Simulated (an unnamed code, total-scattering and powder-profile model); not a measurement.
# ZnGaGePb₂: G(r) from the structure

Space group I4mm (no. 107), a = 5.0699 Å, c = 10.5013 Å.

| site | atom | x | y | z |
| --- | --- | --- | --- | --- |
| 4b | Pb | 0 | 1/2 | 0.3507 |
| 2a | Ge | 1/2 | 1/2 | 0.4871 |
| 2a | Ga | 0 | 0 | 0.2181 |
| 2a | Zn | 1/2 | 1/2 | 0.1150 |

The structure is made up (other elements in a known structure type) and was relaxed with DFT (r2SCAN) in that symmetry; it need not be stable.

Simulated PDF in the usual small-box form: Gaussian pair peaks weighted by bi bj/⟨b⟩² (atomic numbers for X-rays), the baseline −4πρ₀r, resolution damping and a Fourier cut at Qmax. Settings: neutron weights, Uiso Pb 0.0028, Ge 0.0034, Ga 0.0038, Zn 0.0041 Å², no Qmax cut, Qdamp 0.02 Å⁻¹, Qbroad 0.017 Å⁻¹, δ₂ 1 Å², r up to 8.0 Å.

Q: Where are the maxima of G(r), and which pairs make the first ones?

| maximum (Å) | G (Å⁻²) | heaviest pairs near it |
| --- | --- | --- |
| 2.41 | -0.4 | Ge–Ga 2.426 Å, 1 per Ge on average |
| 2.90 | 5.3 | Pb–Ge 2.911 Å, 2 per Pb on average; Pb–Ga 2.892 Å, 2 per Pb on average |
| 3.58 | 3.8 | Pb–Pb 3.585 Å, 4 per Pb on average; Pb–Zn 3.543 Å, 2 per Pb on average |

Weights bi bj/⟨b⟩² an atom pair: Pb–Pb 1.38, Pb–Ge 1.21, Pb–Ga 1.07, Pb–Zn 0.84, Ge–Ge 1.05, Ge–Ga 0.93, Ge–Zn 0.73, Ga–Ga 0.83, Ga–Zn 0.65, Zn–Zn 0.51.

Maxima of clear prominence from the shortest distance on, r in Å (G in Å⁻²): 2.41 (-0.4), 2.90 (5.3), 3.58 (3.8), 4.59 (3.3), 5.07 (1.8), 5.84 (3.6), 6.35 (6.6), 6.84 (2.1), 7.18 (2.5), 7.71 (-1.1).

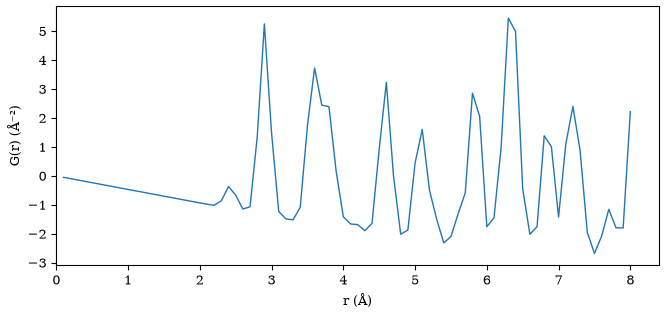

The run (unnamed code, cell relaxation, r2SCAN, ZnGaGePb2, 5 atoms, k-mesh 8×8×8, cutoff 500 eV) took 2.7 min on 4 threads of Arm Neoverse V1, shared host.

[A formula made up here can match a known compound.]
